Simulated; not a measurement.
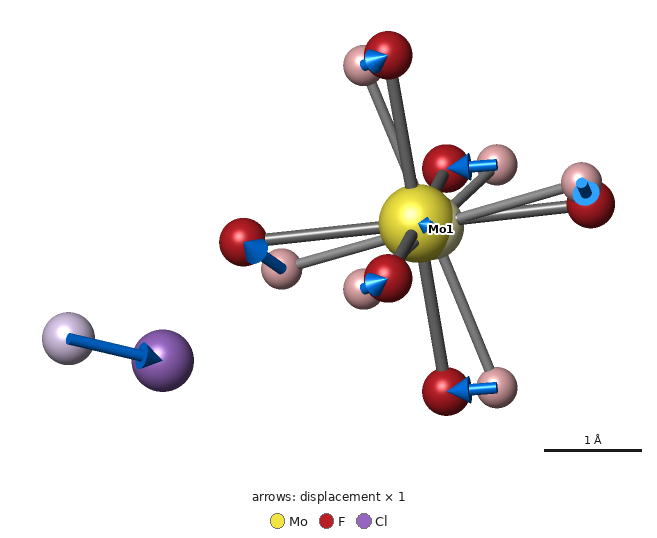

This is a relaxation of MoClF6 (multiplicity 2). The starting structure is drawn faded, the final one solid; blue arrows show the displacements, at their true length. The two geometries are superimposed by the best rigid fit.

A ball-and-stick model, seen at a tilt.

The run was meant to prepare an end point of a later path (reaction) calculation, from a guessed geometry; whether the relaxed structure still is that end point isn't judged here.

Theory: UKS PBE/def2-SVP. (collinear spin; force threshold 0.03 eV/Å; at most 50 steps)

What happened in the run?

Over 12 geometry steps the energy falls by 0.059 eV. The largest force component goes from 1.2 to 0.03 eV/Å. The forces were under the threshold at step 2 (counted from 0), but the run went on from there. The Cl atom moves most after the best rigid fit: 1.09 Å. By element the largest moves are Cl 1.09 Å, F 0.72 Å, Mo 0.15 Å. Among the contacts that change: F–Mo 1.811 → 1.854 Å. Cost: 2.6 min on 4 threads of Arm Neoverse V1, on a shared host, peak memory 0.4 GiB.

Limits of the set-up: the start holds two separate molecules, 2.7 Å apart at their closest, whose relative position is a soft coordinate and is computed without a dispersion correction.
